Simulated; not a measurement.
# How many bands does the GW gap of PtSSe/PtSSe (1T multilayer) need?

Aim: see how the G0W0 gap of PtSSe/PtSSe (1T multilayer) on LDA moves with empty bands and screening cutoff, and what each rung costs.

Main program and level: unnamed code; G0W0 on LDA, plane waves, PAW; PAW set soft_1.

**1. Starting point**

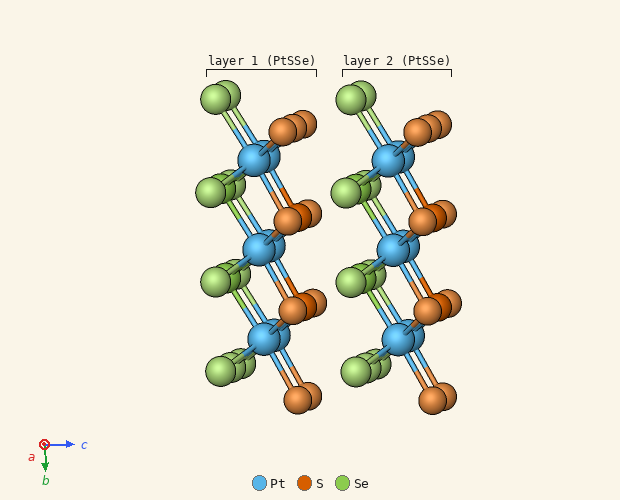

The starting structure, seen from the side, with the c axis across the page (platinum blue, sulfur orange, selenium green). 1×2×1 cells are drawn. Some periodic images of atoms are drawn too.

The cell holds 6 atoms: 2 Pt, 2 S and 2 Se. Its edges and angles: a = 3.621 Å, b = 3.621 Å, c = 37.500 Å, α = 90.0°, β = 90.0°, γ = 120.0°. Regions: layer 1 (PtSSe), 3 atoms (1 Pt, 1 S and 1 Se); layer 2 (PtSSe), 3 atoms (1 Pt, 1 S and 1 Se). Vacuum lies along c.

The structure was relaxed with LDA. The runs that relaxed it are not among those shown. Spin-orbit coupling is left out unless a step names it. The Coulomb interaction is cut off across the vacuum.

**2. 208 empty bands, screening to 36 eV**

G0W0 replaces the xc potential by the self-energy, built once from these orbitals. Only a window of levels is corrected, while the sums run over the empty bands that the input names. This step takes PAW set soft_1 files.

input.yaml reads:

```yaml
crystal:
  lattice:
    - [3.6212747988, 0.0, 0.0]
    - [-1.8106373994, 3.1361159698, 0.0]
    - [0.0, 0.0, 37.5]
  atoms:
    - { symbol: Pt, position: [0.0, 0.0, 0.4401259127] }
    - { symbol: S, position: [0.3333333333, 0.6666666667, 0.4712004562] }
    - { symbol: Se, position: [0.6666666667, 0.3333333333, 0.4048897568] }
    - { symbol: Pt, position: [0.0, 0.0, 0.5635511415] }
    - { symbol: S, position: [0.3333333333, 0.6666666667, 0.5951102432] }
    - { symbol: Se, position: [0.6666666667, 0.3333333333, 0.5292651215] }
  periodic: [true, true, false]
kpoints:
  mp_grid: { grid: [6, 6, 1] }
hamiltonian:
  xc: lda
  pseudopotentials: { kind: paw, paw: { folder: soft_1 }, xc_functional: pbe }
scf:
  occupations: { method: fixed }
gw:
  n_empty_bands: 208
  ecut_chi: 36
  qp_bands: [v2, c2]
  qp_kpoints: band_edges
  screening: { model: contour_deformation }
```

On the command line:

```console
dft run input.yaml --threads 4 --pin off --max-ram 17510MiB --backend cpu --events-out ev --progress --plain --runs-dir out
```

Numbers of over 12 decimals in the logs are rounded to 6 here.

The log of the run:

```text
Engine: dft, aarch64-unknown-linux-gnu
Pseudopotentials: kind: paw
Pseudopotential: Pt, paw, valence charge 18, recommended cutoff 420 eV (normal), soft_1/Pt.paw
Pseudopotential: S, paw, valence charge 6, recommended cutoff 420 eV (normal), soft_1/S.paw
Pseudopotential: Se, paw, valence charge 16, recommended cutoff 420 eV (normal), soft_1/Se.paw
Functional definition: SPW92
  exchange = slater_x
  correlation = pw_c
Crystal: 6 atoms, lattice volume = 425.878 Å³
Basis set: ecut = 420 eV, 8225 PW (Γ)
Bands: 48, of which v1, the nominal top of the filled ones, is band 40 counted from 1 (39 counted from 0)
Symmetry: 6 space group operations
Space group: P3m1 (ITA 156), of the structure as read, at distance tolerance 7.5e-5 Å
k-points: 7 of 36 (time reversal used)
Non-local potential: Pt, projectors of the file, l = 0: 3, l = 1: 2, l = 2: 2, l = 3: 1
Non-local potential: S, projectors of the file, l = 0: 2, l = 1: 2, l = 2: 1
Non-local potential: Se, projectors of the file, l = 0: 2, l = 1: 2, l = 2: 3, l = 3: 1
PAW form: soft (Blöchl's): semilocal exchange-correlation on the pseudo side does not see the compensation charge
PAW frozen core: Pt, regenerated for the run's functional, and the local potential with it (the file was generated under x = pbe(κ = 0.804, μ = 0.219515), c = pbe(β = 0.066725))
PAW frozen core: S, regenerated for the run's functional, and the local potential with it (the file was generated under x = pbe(κ = 0.804, μ = 0.219515), c = pbe(β = 0.066725))
PAW frozen core: Se, regenerated for the run's functional, and the local potential with it (the file was generated under x = pbe(κ = 0.804, μ = 0.219515), c = pbe(β = 0.066725))
PAW one-centre angular grid: Pt, 590 points (default); XC on 64 Gauss nodes
PAW one-centre angular grid: S, 110 points (default); XC on 64 Gauss nodes
PAW one-centre angular grid: Se, 590 points (default); XC on 64 Gauss nodes
Initial density: superposition of atomic densities (neutral atoms: chi_scale 0, normalization atom)
Initial wavefunctions: pseudopotential atomic-orbital guess
Functional: x = slater, c = lda
SCF iter   1: F=—  HF=-37002.612493 eV  |F-HF|=—  |Δ(HF+E_count)|=         —  Δρ=4.64e-2  dr2=1.09e1  ethr=3.10e-3  ⟨swp⟩=7.3  Hψ=1555  notcnv=0  defer=41
preconditioner: auto → Resta (q_TF=auto, 2.065 Å⁻¹)  ε∞=2.6  [insulator: Δε(μ)=1.215 eV  Ē_g=9.476 eV  n_scr=54 (ndim 8)  ℏωp=11.9 eV  f_vac=0.717  ε∞_Penn≈2.6  vacuum switching on, ρ_ref=6.5e-3 e/Å³]
SCF iter   2: F=—  HF=-37001.551653 eV  |F-HF|=—  |Δ(HF+E_count)|=    1.06e0  Δρ=2.64e-2  dr2=1.23e1  ethr=3.10e-3  ⟨swp⟩=4.3  Hψ=923  notcnv=0  defer=42
SCF iter   3: F=—  HF=-37000.994082 eV  |F-HF|=—  |Δ(HF+E_count)|=   5.58e-1  Δρ=1.36e-2  dr2=1.12e1  ethr=3.10e-3  ⟨swp⟩=4.9  Hψ=716  notcnv=0  defer=42
SCF iter   4: F=—  HF=-37000.480629 eV  |F-HF|=—  |Δ(HF+E_count)|=   5.13e-1  Δρ=1.00e-2  dr2=1.09e0  ethr=3.10e-3  ⟨swp⟩=2.4  Hψ=400  notcnv=0  defer=40
SCF iter   5: F=—  HF=-37000.444857 eV  |F-HF|=—  |Δ(HF+E_count)|=   3.58e-2  Δρ=3.08e-3  dr2=4.76e-1  ethr=1.37e-3  ⟨swp⟩=2.6  Hψ=479  notcnv=0  defer=42
SCF iter   6: F=—  HF=-37000.428874 eV  |F-HF|=—  |Δ(HF+E_count)|=   1.60e-2  Δρ=2.05e-3  dr2=2.68e-1  ethr=5.95e-4  ⟨swp⟩=2.0  Hψ=348  notcnv=0  defer=42
SCF iter   7: F=—  HF=-37000.419631 eV  |F-HF|=—  |Δ(HF+E_count)|=   9.24e-3  Δρ=1.31e-3  dr2=8.57e-2  ethr=3.35e-4  ⟨swp⟩=1.6  Hψ=312  notcnv=0  defer=42
SCF iter   8: F=—  HF=-37000.416941 eV  |F-HF|=—  |Δ(HF+E_count)|=   2.69e-3  Δρ=5.71e-4  dr2=1.14e-2  ethr=1.07e-4  ⟨swp⟩=2.3  Hψ=390  notcnv=0  defer=42
SCF iter   9: F=—  HF=-37000.417351 eV  |F-HF|=—  |Δ(HF+E_count)|=   4.10e-4  Δρ=3.63e-4  dr2=3.89e-3  ethr=1.42e-5  ⟨swp⟩=3.9  Hψ=669  notcnv=0  defer=42
SCF iter  10: F=—  HF=-37000.416936 eV  |F-HF|=—  |Δ(HF+E_count)|=   4.14e-4  Δρ=1.19e-4  dr2=3.28e-4  ethr=4.87e-6  ⟨swp⟩=2.4  Hψ=470  notcnv=0  defer=42
SCF iter  11: F=—  HF=-37000.416935 eV  |F-HF|=—  |Δ(HF+E_count)|=   1.02e-6  Δρ=7.63e-5  dr2=4.17e-5  ethr=4.10e-7  ⟨swp⟩=3.3  Hψ=697  notcnv=0  defer=42
SCF iter  12: F=—  HF=-37000.416929 eV  |F-HF|=—  |Δ(HF+E_count)|=   6.19e-6  Δρ=4.19e-5  dr2=2.15e-5  ethr=5.21e-8  ⟨swp⟩=3.0  Hψ=590  notcnv=0  defer=42
SCF iter  13: F=—  HF=-37000.416925 eV  |F-HF|=—  |Δ(HF+E_count)|=   4.69e-6  Δρ=1.80e-5  dr2=8.69e-6  ethr=2.68e-8  ⟨swp⟩=3.3  Hψ=623  notcnv=0  defer=42
SCF iter  14: F=—  HF=-37000.416924 eV  |F-HF|=—  |Δ(HF+E_count)|=   6.55e-7  Δρ=4.07e-6  dr2=1.93e-7  ethr=1.09e-8  ⟨swp⟩=2.6  Hψ=402  notcnv=0  defer=42
SCF iter  15: F=-37000.416924 eV  HF=-37000.416924 eV  |F-HF|=2.32e-8  |Δ(HF+E_count)|=   1.06e-8  Δρ=1.97e-6  dr2=2.99e-8  ethr=1.25e-10  ⟨swp⟩=25.3  Hψ=2107  notcnv=0
SCF 1 converged in 15 iterations: F = -37000.416924 eV  dr2 = 2.99e-8
  greatest PAW one-centre occupation: 1.000 electrons in one spin orbital (limit 2), on the Se atom at site 5 (counted from 0), in its partial waves of l = 2
NSCF: frozen V_eff on 7 k-points
G₀W₀ screening: q 1/7
[... further progress lines ...]
SCF converged after 15 iterations
Free energy (F): -37000.416924 eV
Harris-Foulkes:  -37000.416924 eV  (|F-HF|=2.32e-8)
Internal energy: -37000.416924 eV  (E = F + TS)
E sigma→0 (E₀):  -37000.416924 eV
Fermi energy:    -5.516073 eV
--- Per-component energies (eV) ---
  E_band       = -2698.746395
  E_kinetic    = 1629.303910
  E_local      = -339729.384899  (includes V_loc(G=0)·N_el)
  E_nonlocal   = -207.230172
  E_hartree    = 168778.993385
  E_xc         = -809.041241
  E_vxc        = -890.686310  (∫ρ·V_xc dr)
  E_paw        = -23659.664353  (= ΣΔE_a)
  E_vpaw       = -1058.754497  (= ΣTr[D̂ρ^β])
  E_aug_tail   = 0.001494  (compensation charges beyond the density's cutoff)
  E_ewald      = 156990.936021
  E_core_change = 5.668931  (= ΣΔE_core)
  E_smearing   = -0.000000  (= −TS)
  E_closure    = -0.000000  (closes the sum)
  Σ components = -37000.416924   (vs F -37000.416924, Δ=0.00e0)
--- Band table (eV; the first three rows and the last of 7) ---
  k-point 0: bands = [... 36 lower, -6.8345, -6.3080, -6.3080, -5.5161, -3.5455, -3.5455, -2.7861, -2.7861, ... 4 higher]
  k-point 1: bands = [... 36 lower, -6.8348, -6.2955, -6.1615, -5.6255, -4.3331, -3.9427, -3.9054, -3.0628, ... 4 higher]
  k-point 2: bands = [... 36 lower, -7.4081, -7.1583, -7.0111, -6.1702, -4.7150, -4.0256, -3.6494, -3.0593, ... 4 higher]
  k-point 6: bands = [... 36 lower, -7.6012, -7.4746, -7.1339, -6.7515, -5.0168, -4.4735, -3.6067, -3.2847, ... 4 higher]
  ° read free of the cell's end (the report's vacuum.weakly_bound_levels)
--- G₀W₀: contour deformation, 8 samples at zero and on the imaginary axis and 2 off it, 36 q-points, 208 empty bands' worth ---
  eigenvalues of the whole cell's RPA ε∞ on this k-mesh (on a slab, of 1 + 4πα/V) = 1.2378, 6.5148, 6.5148; static W/v taken at q = 0 is 0.336392
  gw.qp_kpoints: band_edges: 6 of 7 stored k-points solved, in 1 pass; an edge of the gap read off the rows below is read off those points alone
    valence top: of the k-points left out ik 3 came nearest to being solved in a further pass, in band 40 (counted from 1, as in the quasiparticle table): it holds the edge there only if its correction is more favourable than any solved in that band by at least 1.382 eV; those differ by 0.200 eV
    conduction bottom: of the k-points left out ik 3 came nearest to being solved in a further pass, in band 41 (counted from 1, as in the quasiparticle table): it holds the edge there only if its correction is more favourable than any solved in that band by at least 0.939 eV; those differ by 0.065 eV
    ik  band        ε_KS         Σx   Σc(E_QP)       V_xc       Z   E_QP_lin       E_QP  E_QP is
     0    39     -6.3080   -18.1504     1.8471   -16.6973  0.7227    -5.9189    -5.9140  root
     0    40     -5.5161   -16.9465     0.9518   -16.4438  0.7326    -5.0716    -5.0669  root
     0    41     -3.5455   -17.0888    -2.5613   -20.6334  0.7112    -2.5213    -2.5621  root
     0    42     -3.5455   -17.0888    -2.5613   -20.6334  0.7112    -2.5213    -2.5621  root
     1    39     -6.1615   -20.2106     2.4391   -18.0527  0.7072    -5.8836    -5.8803  root
     1    40     -5.6255   -19.8812     1.4619   -18.8915  0.7311    -5.1586    -5.1533  root
     1    41     -4.3331   -16.7522    -2.2894   -19.9595  0.7287    -3.3724    -3.4152  root
     1    42     -3.9427   -16.4992    -2.5625   -20.0285  0.7172    -2.9303    -2.9758  root
     2    39     -7.0111   -22.0419     2.8798   -19.4926  0.7103    -6.6847    -6.6806  root
     2    40     -6.1702   -19.4331     2.0381   -17.7388  0.7179    -5.8303    -5.8264  root
     2    41     -4.7150   -17.4965    -2.4453   -20.8991  0.7288    -3.7073    -3.7576  root
     2    42     -4.0256   -16.5732    -2.6905   -20.2358  0.7136    -3.0081    -3.0535  root
     4    39     -6.4576   -21.9952     2.7381   -19.5786  0.7072    -6.1401    -6.1362  root
     4    40     -5.9715   -20.2428     2.0310   -18.6003  0.7235    -5.5872    -5.5830  root
     4    41     -4.7077   -16.6402    -2.5155   -20.1171  0.7306    -3.6966    -3.7464  root
     4    42     -4.3927   -16.4112    -2.6095   -19.9608  0.7256    -3.4051    -3.4526  root
     5    39     -7.0698   -23.1558     3.2329   -20.2106  0.6966    -6.7858    -6.7822  root
     5    40     -6.4579   -22.1134     2.7034   -19.7480  0.7141    -6.1242    -6.1200  root
     5    41     -4.6299   -17.1106    -2.6062   -20.6692  0.7261    -3.6273    -3.6774  root
     5    42     -4.1661   -16.8526    -2.9200   -20.7589  0.7133    -3.1316    -3.1798  root
     6    39     -7.1339   -24.3242     3.3775   -21.2573  0.7066    -6.8267    -6.8233  root
     6    40     -6.7515   -24.6134     3.5467   -21.3385  0.6940    -6.4831    -6.4796  root
     6    41     -5.0168   -16.9132    -2.6092   -20.4588  0.7287    -4.0378    -4.0803  root
     6    42     -4.4735   -17.3806    -2.7370   -21.1223  0.7254    -3.4122    -3.4688  root
```

Run time: 2 min. Hardware: 4 threads of Arm Neoverse V2, shared host; peak memory 2.5 GiB.

This step gave:

```
bands summed                                 : 248
plane waves in the screening matrix          : 199
q-points in the mesh                         : 36
G0W0 gap on the mesh                         : 0.9866 eV
k of the valence top                         : 0, 0, 0
k of the conduction bottom                   : 0.3333, 0.3333, 0
starting gap on the mesh                     : 0.4993 eV
Z at the valence top                         : 0.7326
Z at the conduction bottom                   : 0.7287
least direct G0W0 gap on the computed points : 1.738 eV
```

The gap on the mesh goes from 0.50 eV to 0.99 eV, a correction of +0.49 eV. Between the two edge states, bare exchange in place of the xc potential would open the gap by 4.05 eV, and correlation takes back 3.56 eV.

**3. 506 empty bands, screening to 65 eV**

Bands and screening cutoff are moved together, since each hides the error of the other.

Edit input.yaml of step 2 so:

```diff
@@ -20,5 +20,6 @@
   occupations: { method: fixed }
+  convergence: { dr2_threshold: 1.0e-10 }
 gw:
-  n_empty_bands: 208
-  ecut_chi: 36
+  n_empty_bands: 506
+  ecut_chi: 65.0
   qp_bands: [v2, c2]
```

The log of the run:

```text
[...]
Crystal: 6 atoms, lattice volume = 425.878 Å³
Basis set: ecut = 420 eV, 8225 PW (Γ)
Bands: 48, of which v1, the nominal top of the filled ones, is band 40 counted from 1 (39 counted from 0)
[... 1 set-up line as in the run before ...]
[...]
k-points: 7 of 36 (time reversal used)
[...]
SCF iter   1: F=—  HF=-37002.612493 eV  |F-HF|=—  |Δ(HF+E_count)|=         —  Δρ=4.64e-2  dr2=1.09e1  ethr=3.10e-3  ⟨swp⟩=7.3  Hψ=1555  notcnv=0  defer=41
[...]
SCF iter  18: F=-37000.416924 eV  HF=-37000.416924 eV  |F-HF|=6.40e-10  |Δ(HF+E_count)|=  2.47e-10  Δρ=1.09e-7  dr2=7.38e-11  ethr=1.00e-12  ⟨swp⟩=23.7  Hψ=2484  notcnv=0
SCF 1 converged in 18 iterations: F = -37000.416924 eV  dr2 = 7.38e-11
[...]
NSCF: frozen V_eff on 7 k-points
G₀W₀ screening: q 1/7
[... further progress lines ...]
SCF converged after 18 iterations
Free energy (F): -37000.416924 eV
[...]
Internal energy: -37000.416924 eV  (E = F + TS)
E sigma→0 (E₀):  -37000.416924 eV
Fermi energy:    -5.516035 eV
[...]
--- Band table (eV; the first three rows and the last of 7) ---
  k-point 0: bands = [... 36 lower, -6.8344, -6.3080, -6.3080, -5.5160, -3.5454, -3.5454, -2.7861, -2.7861, ... 4 higher]
  k-point 1: bands = [... 36 lower, -6.8347, -6.2955, -6.1614, -5.6254, -4.3330, -3.9426, -3.9053, -3.0627, ... 4 higher]
  k-point 2: bands = [... 36 lower, -7.4081, -7.1583, -7.0110, -6.1701, -4.7149, -4.0255, -3.6494, -3.0593, ... 4 higher]
  k-point 6: bands = [... 36 lower, -7.6011, -7.4745, -7.1339, -6.7514, -5.0167, -4.4734, -3.6066, -3.2846, ... 4 higher]
  ° read free of the cell's end (the report's vacuum.weakly_bound_levels)
[...]
bands read: the sum over 546 bands ends inside a degenerate multiplet in 1 slot, whose members it reads at an even weight; the widest, k=0: bands 546 to 547 (counted from 1) at 1/2 each
[...]
0    39     -6.3080   -18.1504     1.5311   -16.6973  0.7167    -6.2302    -6.2300  root
     0    40     -5.5160   -16.9465     0.6650   -16.4438  0.7247    -5.3544    -5.3538  root
     0    41     -3.5454   -17.0888    -2.8323   -20.6334  0.7040    -2.8144    -2.8330  root
     0    42     -3.5454   -17.0888    -2.8323   -20.6334  0.7040    -2.8144    -2.8330  root
     1    39     -6.1614   -20.2106     2.1816   -18.0527  0.7007    -6.1377    -6.1377  root
     1    40     -5.6254   -19.8812     1.1765   -18.8914  0.7244    -5.4395    -5.4386  root
     1    41     -4.3330   -16.7522    -2.5445   -19.9596  0.7220    -3.6504    -3.6702  root
     1    42     -3.9426   -16.4992    -2.8281   -20.0285  0.7102    -3.2198    -3.2413  root
[...]
6    39     -7.1339   -24.3241     3.1262   -21.2572  0.7011    -7.0746    -7.0744  root
     6    40     -6.7514   -24.6133     3.3051   -21.3385  0.6881    -6.7212    -6.7211  root
     6    41     -5.0167   -16.9132    -2.8407   -20.4589  0.7228    -4.2910    -4.3118  root
     6    42     -4.4734   -17.3805    -2.9820   -21.1222  0.7192    -3.6846    -3.7136  root
```

It took 11 min on 4 threads; peak memory 6.1 GiB.

Numbers from this step:

| Property | Result |
| --- | --- |
| bands summed | 546 |
| plane waves in the screening matrix | 535 |
| q-points in the mesh | 36 |
| G0W0 gap on the mesh | 1.042 eV |
| k of the valence top | 0, 0, 0 |
| k of the conduction bottom | 0.3333, 0.3333, 0 |
| starting gap on the mesh | 0.4993 eV |
| Z at the valence top | 0.7247 |
| Z at the conduction bottom | 0.7228 |
| least direct G0W0 gap on the computed points | 1.768 eV |

Against the run with 6×6×1 mesh, 208 empty bands, screening to 36 eV, PAW set soft_1 files, the gap moves by +0.06 eV.

**4. The runs together**

Times are wall times on 4 threads of Arm Neoverse V2, shared host, good to a factor of about two.

```
 mesh           files            frequency  bands summed  cutoff (eV)  start (eV)  G0W0 (eV)    time  host memory (GiB)
6×6×1  PAW set soft_1  contour deformation           248           36       0.499      0.987   2 min                2.5
6×6×1  PAW set soft_1  contour deformation           546           65       0.499      1.042  11 min                6.1
```

The parts of the quasiparticle energy at the two band edges (eV; QP = start + Σx + Σc − Vxc):

```
      run               edge  start      Σx     Σc     Vxc     Z     QP
248 bands        valence top  -5.52  -16.95   0.95  -16.44  0.73  -5.07
248 bands  conduction bottom  -5.02  -16.91  -2.61  -20.46  0.73  -4.08
546 bands        valence top  -5.52  -16.95   0.67  -16.44  0.72  -5.35
546 bands  conduction bottom  -5.02  -16.91  -2.84  -20.46  0.72  -4.31
```

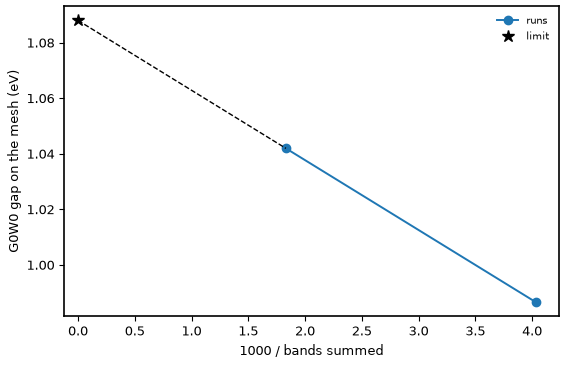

The gap against one over the number of bands; the dashed line carries the two highest rungs to the limit.

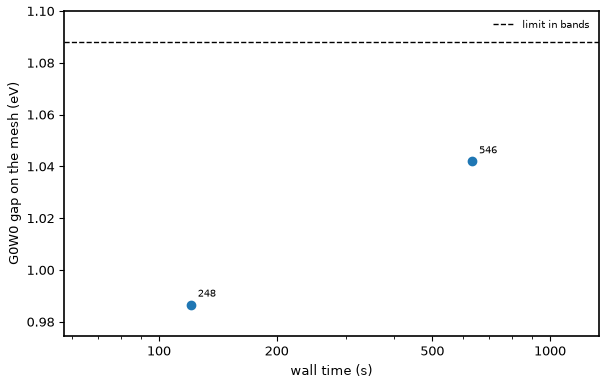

Result against wall time.

**5. Results**

| Item | Value |
| --- | --- |
| 248 bands, 36 eV | 0.987 eV |
| 546 bands, 65 eV | 1.042 eV |
| estimated limit in bands and cutoff | 1.09 eV |
| mesh and start | 6×6×1, LDA |

A line in one over the bands through the two rungs gives 1.09 eV, +0.05 eV from the top rung; with two points alone it is an unchecked estimate. The rungs stand 0.10 eV (248 bands) and 0.05 eV (546 bands) from it. From 248 to 546 bands the gap moves by +0.06 eV while the time grows 5.2-fold. Σc changes by −0.29 eV at the valence top and −0.23 eV at the conduction bottom, so the levels themselves move more than the gap between them. The 6×6×1 mesh misses a band edge: over a band path and its finer mesh (run apart) the LDA gap is 0.24 eV, so the G0W0 gap over the zone may lie about 0.26 eV below its value on the mesh. The mesh in the plane is coarse for a sheet; gap and any exciton binding can still move on denser ones. The runs have no spin polarisation. For a closed low-spin shell that is the natural state; where a d or f shell is open it is a constraint, and the gap is then not the crystal's own. With d states at the gap, one-shot GW leans hard on its start. The many-body steps are scalar-relativistic: spin-orbit coupling is not in them.

[Paths, hosts, dates, memory and timing lines, banners, echoed tables and standing remarks are left out of the program output.]

[Logs are printed without paths, hosts, clocks, repeated set-up lines and the standing remarks that a program may print on its own settings, such as how far it seeks lower states.]

[Runs of the session that timed out or met a known fault of the program may be left out.]

[Cells called generated may have been cut or substituted from an entry of the Crystallography Open Database or the Materials Project.]

[Hosts, paths, dates, database ids (printed as entryN), source tags and the programs' standing remarks are cut or masked in the printed files.]
